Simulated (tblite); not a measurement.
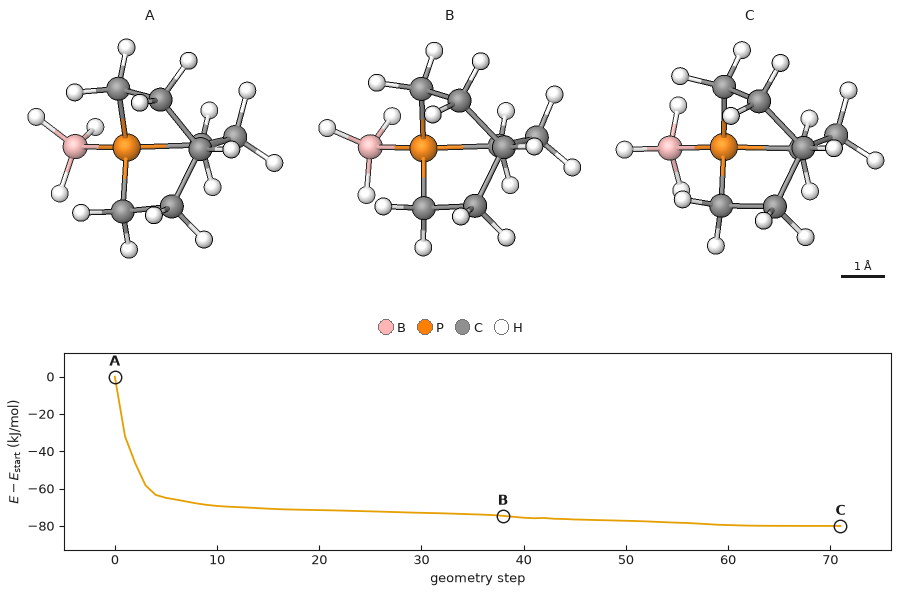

Frames of a relaxation of C7H16BP, marked on the history of the run. Style: ball-and-stick. Shown from a free direction.

Method: GFN2-xTB geometry optimisation, gas phase in tblite. 

What happens along the run?

The energy falls by 80.0 kJ/mol in 71 geometry steps. The atom that moves furthest after the best rigid fit is an H atom (0.82 Å). By element the largest moves are H 0.82 Å, B 0.18 Å, C 0.17 Å, P 0.14 Å. Among the contacts that change: C–P 2.625 → 2.857 Å, C–P 1.802 → 1.841 Å, B–P 1.878 → 1.917 Å, C–H 1.128 → 1.092 Å. Among the angles between lasting bonds that change: H–B–H 105.4° → 113.7°, P–B–H 112.1° → 104.5°, H–B–H 106.3° → 113.7°. Among other motions, torsion angles change about B–P by about 40°, C–C by about 25°. The run took 0.71 s on 1 thread of Arm Neoverse V1, with other jobs on the host. From step 0 to 38: H atoms move most (0.34 Å), energy −74.6 kJ/mol. From step 38 to 71: an H atom moves most (0.51 Å), energy −5.42 kJ/mol.

| step | E − E(0), kJ/mol |
| --- | --- |
| 0 | 0.00 |
| 1 | -32.04 |
| 2 | -46.45 |
| 3 | -58.25 |
| 4 | -63.39 |
| 5 | -64.97 |
| 6 | -65.91 |
| 7 | -66.94 |
| 8 | -67.94 |
| 9 | -68.74 |
| 10 | -69.30 |
| 13 | -70.17 |
| 16 | -71.01 |
| 20 | -71.53 |
| 23 | -71.90 |
| 26 | -72.34 |
| 29 | -72.85 |
| 32 | -73.24 |
| 36 | -73.96 |
| 39 | -75.12 |
| 42 | -75.74 |
| 45 | -76.55 |
| 49 | -77.11 |
| 52 | -77.58 |
| 55 | -78.27 |
| 58 | -79.04 |
| 61 | -79.70 |
| 65 | -79.96 |
| 68 | -80.00 |
| 71 | -80.01 |
